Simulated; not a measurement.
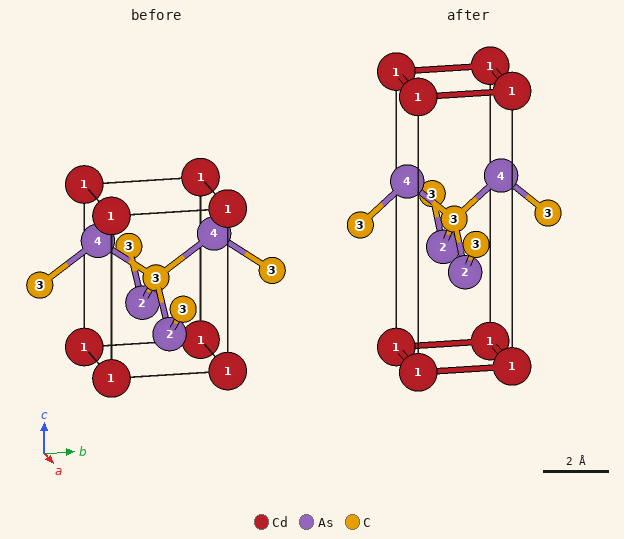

The structure of solid CdAs2C (a generated structure, set up in P-4m2) before (left) and after (right) a relaxation, at one scale.

Style: ball-and-stick. Shown: the cell of the calculation, slightly off an axis.

These are results of DFT, PBEsol, plane waves, PAW, not measurements. (plane-wave cutoff 420 eV; k-point mesh 6 × 6 × 4; occupations fermi dirac; smearing width 0.03 eV; no spin polarisation; cell and atoms relaxed; force threshold 0.01 eV/Å; at most 120 steps)

### Summarise the run.

Over 29 accepted moves (35 points after the start) the energy falls by 3.733 eV per cell of the calculation. The largest force component goes from 6.3 to 0.00057 eV/Å. The pressure goes from 19.66 to 0.00 GPa. The line search rejected the trial steps at points 19, 28 of the run, counted from 0. The SCF was repeated 4 times at an unchanged geometry on a basis and grid sized afresh for the cell, which shifted the energy by 0.174 eV per cell of the calculation at most. The largest moves relative to the cell, 0.91 Å, are those of As2 and As4. As4 goes along −c. C and Cd stay in place. The drawn cell changes as follows: a = b 3.676 → 2.968 Å (−19.3 %), c 5.199 → 8.811 Å (+69.5 %); the volume changes by +10.5 %. Some distances before and after: Cd1–As2 2.251 → 3.445 Å, As2–As2 3.676 → 2.968 Å, Cd1–Cd1 3.676 → 2.968 Å, As2–C3 2.251 → 1.971 Å. Bond angles that change, for instance: C3–As2–C3 109.5° → 97.7°, As2–C3–As2 109.5° → 97.7°, As2–C3–As4 109.5° → 115.7°. The space group stays P-4m2 (No. 115). Cost: 4.9 min on 2 threads of Intel(R) Xeon(R) Processor @ 2.50GHz (Skylake/Cascade Lake) (shared host), peak memory 0.39 GiB.
